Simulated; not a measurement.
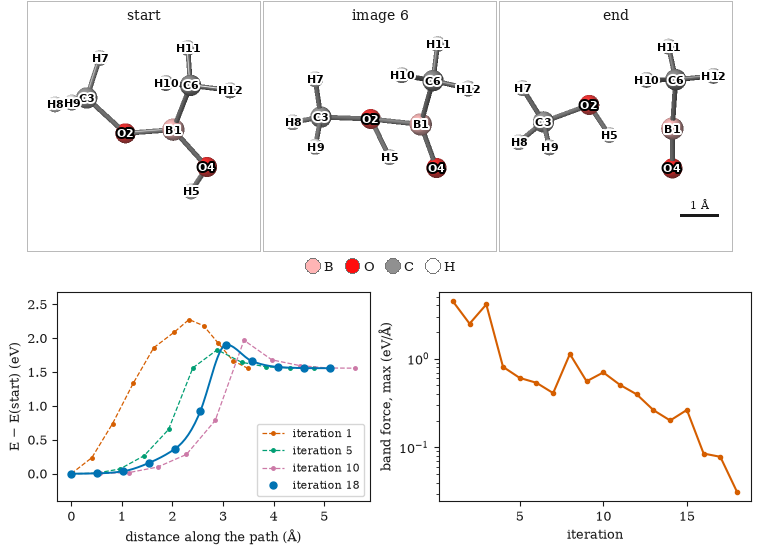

A nudged-elastic-band calculation for C₂H₇BO₂. Images are numbered from 0 (start) to 10 (end). The plot follows the band through its iterations. The picture is a ball-and-stick view, seen at a tilt.

The calculation used RKS PBE-D4/def2-SVP. Settings: 9 movable images; climbing image; force threshold 0.05 eV/Å; iteration limit 60; starting path through a guess of the saddle point.

> Judge this run.

The result is final at these settings. The band converged in 18 iterations. The largest component of the band force went from 4.5 to 0.031 eV/Å. The climbing image converged on the top of the path. Its vibrational analysis gives one imaginary mode (1036i cm⁻¹), as a transition state must have. The first iteration put the highest image at 2.28 eV. The energy climbs by 1.91 eV to image 6 and then falls by 0.35 eV, so the end point sits at +1.56 eV.

Wall times: PBE-D4/def2-SVP vibrational analysis, 32 s; PBE-D4/def2-SVP path search (12 atoms), 1.9 min. They ran on 2 threads of AMD EPYC 9R45 (Zen 5). This isn't a like-for-like benchmark. The hosts were shared with other jobs. The program was a development build.
